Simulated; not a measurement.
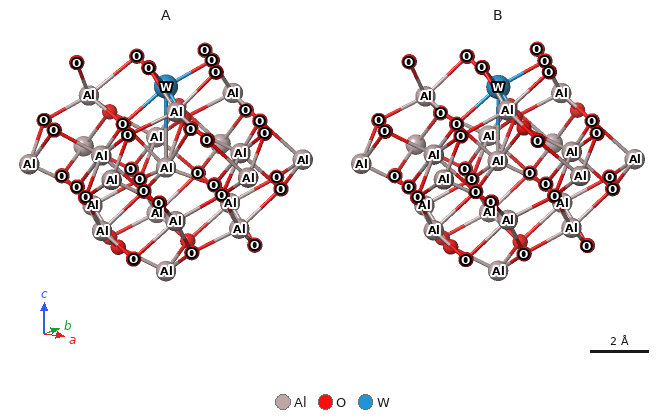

Two geometries of a defect cell of composition Al₄₇O₇₂W (cell charge +3), drawn at one scale. One is the start of a relaxation, the other its converged end. A ball-and-stick model of the atoms within 5.0 Å of the atom that moves most (axes of the cell of the calculation (origin shifted)), seen slightly off an axis.

Level of theory: DFT, PBEsol, PAW, plane waves. Settings: plane-wave cutoff 420 eV; k-point mesh 1 × 1 × 1; mesh shifted by (0.25, 0.25, 0.25); no spin polarisation; atoms relaxed in a fixed cell; force threshold 0.03 eV/Å; at most 80 steps.

**Which geometry has the lower energy?**

Structure A is the relaxed one. The atom that moves furthest is an Al atom (0.23 Å along −c). By element the largest moves are Al 0.23 Å, O 0.09 Å, W 0.02 Å. The cell stays as it was. Some distances before and after: Al–W 2.593 → 2.837 Å, Al–O 1.958 → 2.148 Å, Al–O 1.980 → 2.152 Å, Al–W 2.772 → 2.943 Å. Bond angles that change, for instance: Al–O–Al 93.0° → 100.3°, Al–O–Al 93.8° → 100.3°, Al–O–Al 94.7° → 100.3°. The energy falls by 5.270 eV per cell of the calculation in 6 geometry steps. The largest force component goes from 5.5 to 0.0047 eV/Å. Cost: 12 s on 1 × NVIDIA GB300 Max-Q with 8 threads of Arm Neoverse-V2, peak memory 2.1 GiB.

Limits of the set-up: the cell is charged, on a uniform background, and energies carry no finite-size correction.
